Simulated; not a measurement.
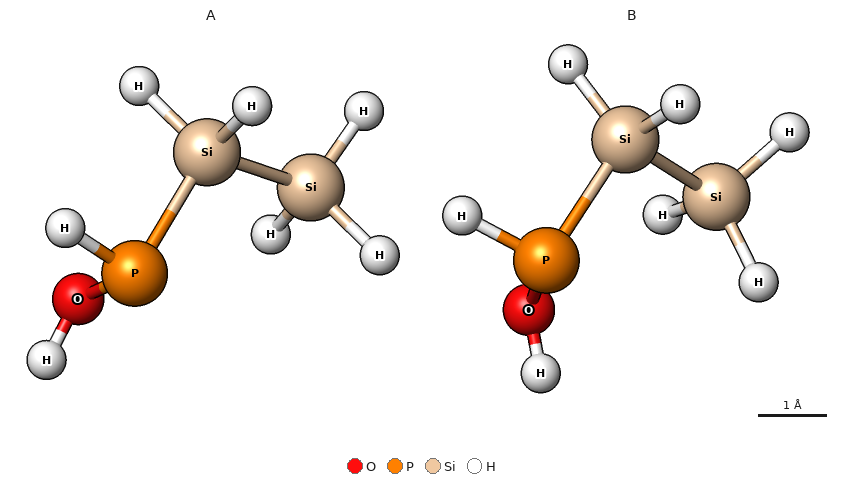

Two geometries of Si2PH7O, drawn at one scale. One is the start of a relaxation, the other its converged end. The picture is a ball-and-stick view, seen from a free direction.

Theory: RKS PBE0-D4/6-31G*. Set-up: no spin polarisation; force threshold 0.015 eV/Å; at most 40 steps.

Which geometry has the lower energy?

Structure B is the relaxed one. The run was meant to prepare an end point of a later path (torsion) calculation, from a guessed geometry; whether the relaxed structure still is that end point isn't judged here. The largest move after the best rigid fit is that of an H atom, 1.11 Å. By element the largest moves are H 1.11 Å, O 0.47 Å, P 0.28 Å, Si 0.27 Å. Some distances before and after: Si–Si 2.223 → 2.337 Å, H–O 1.037 → 0.966 Å, H–Si 1.545 → 1.493 Å, P–Si 2.229 → 2.275 Å. Bond angles that change, for instance: P–Si–Si 111.9° → 104.5°, H–Si–H 103.2° → 109.0°, P–Si–H 108.7° → 114.0°. Among other motions, groups turn about O–P by about 40°, P–Si by about 30°. The energy falls by 0.392 eV in 18 accepted moves (20 points after the start). Largest force component: 2.6 eV/Å at the start, 0.014 eV/Å at the end. The line search rejected the trial steps at points 4, 13 of the run, counted from 0. The forces were under the threshold at step 11 (counted from 0), but the run went on from there.

Time and hardware: the PBE0-D4/6-31G* relaxation behind this (11 atoms in its input) took 41 s of wall time on one thread of AMD EPYC 9R45 (Zen 5), with a peak memory of 0.2 GiB. The command was `dft run input.yaml --threads 1 --pin off --max-ram 2048MiB --backend cpu --events-out ev --progress --plain --runs-dir out`. The host was shared with other jobs. The program was a development build.
